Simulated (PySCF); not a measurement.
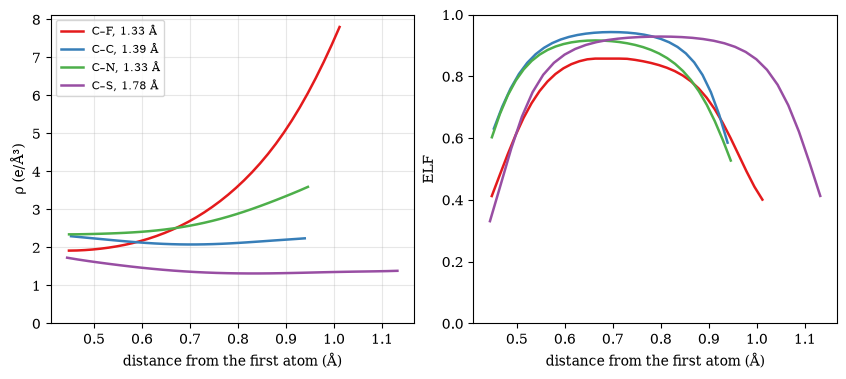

*C$_{6}$H$_{4}$F$_{3}$NS (SMILES FC(F)(F)Sc1cccnc1). Electron density and ELF along straight lines between neighbouring atoms. The curves leave out the atomic cores.*

Geometry: PBE0-D3(BJ)/def2-SVP.

The calculation used PBE0/def2-SVPD, SCF density, gas phase (PySCF).

Input

```
{"job": {"kind": "uv", "xc": "PBE0", "basis": "def2-SVPD", "dynamic": true, "nstates": 6, "ntriplets": 0}, "charge": 0, "multiplicity": 1}
F      2.094024     1.390195    -1.153492
C      2.598069     0.564672    -0.240355
F      2.631647    -0.647823    -0.782346
F      3.840368     0.943099     0.029956
S      1.660546     0.598402     1.315744
C      0.099784     0.042199     0.677313
C     -0.853323     0.949715     0.213377
C     -2.067299     0.451214    -0.247730
C     -2.271745    -0.928818    -0.220649
N     -1.366681    -1.798593     0.220649
C     -0.208338    -1.323472     0.660744
H     -0.636700     2.020157     0.215208
H     -2.845562     1.119567    -0.621587
H     -3.219448    -1.350836    -0.574433
H      0.530179    -2.047650     1.022522
```

Run with:

```sh
OMP_NUM_THREADS=1 python probes_run.py task.json out
```

What can be read from the curves?

C–F (1.33 Å): ρ is about 2.5 e/Å³ halfway; the ELF peaks at about 0.85 between the atoms, as expected for a shared but strongly polarised pair.
C–C (1.39 Å): the density is about 2.1 e/Å³ at the midpoint; the ELF peaks at about 0.95 between the atoms; localised, covalent bonding.
C–N (1.33 Å): ρ at the midpoint is about 2.5 e/Å³; the ELF peaks at about 0.90 between the atoms (a covalent bond).
C–S (1.78 Å): ρ at the midpoint is about 1.3 e/Å³; the ELF peaks at about 0.95 between the atoms, as expected for a covalent bond.

Cost: the TDDFT PBE0/def2-SVPD run behind this (15 atoms in its input) needed 94 s (wall time) on one thread of Arm Neoverse V1, with a peak memory of 1.2 GiB. The host was shared with other jobs.
